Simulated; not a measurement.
```
Sn
1.0
     5.83200    0.00000    0.00000
     0.00000    5.83200    0.00000
     0.00000    0.00000    3.18200
Sn
4
Cartesian
  0.0000 0.0000 0.0000
  2.9160 2.9160 1.5910
  0.0000 2.9160 0.7955
  2.9160 0.0000 2.3865
```

Space group I4₁/amd; a generated structure, not necessarily the stable one.

These are results of DFT LDA, scalar-relativistic, plane waves, PAW, not measurements.

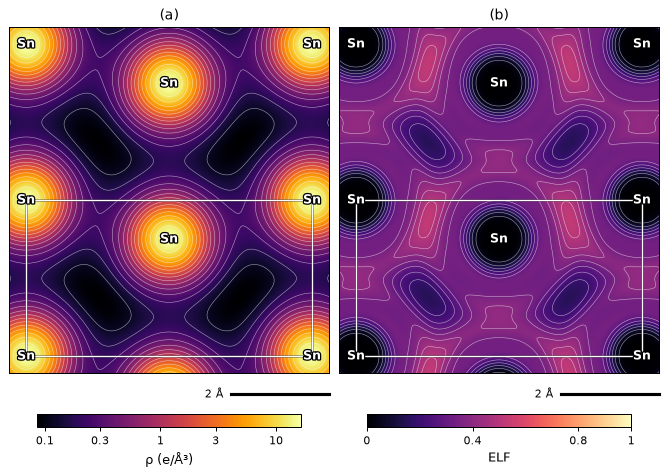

Sn. (a) valence charge density (pseudo); (b) ELF on the (010) plane of the conventional cell.

Core electrons are frozen (PAW), and the valence fields are smoothed inside the atomic spheres.

Read the bonding off the picture.

Answer. The section cuts through Sn sites.
Sn–Sn (3.02 Å): the density is about 0.25 e/Å³ at the midpoint; the ELF reaches about 0.55 near the midpoint.
Sn–Sn (3.18 Å): the density is about 0.19 e/Å³ at the midpoint; the ELF is about 0.40 at the midpoint.
Between the atoms the lowest density in this plane is 0.09 e/Å³.

Metal or insulator at this level of theory?

Answer. It is metallic or semimetallic at this level of theory: no gap opens.

Run time: the LDA single point behind this (4 atoms in its input) needed 7 s of wall time on 8 threads of Arm Neoverse V2, with a peak memory of 0.73 GiB. The command was `dft run input.yaml --threads 8 --pin off --max-ram 20480MiB --backend cpu --events-out ev --progress --plain --runs-dir out`. The host was shared, so the time is rough. The program was a development build.
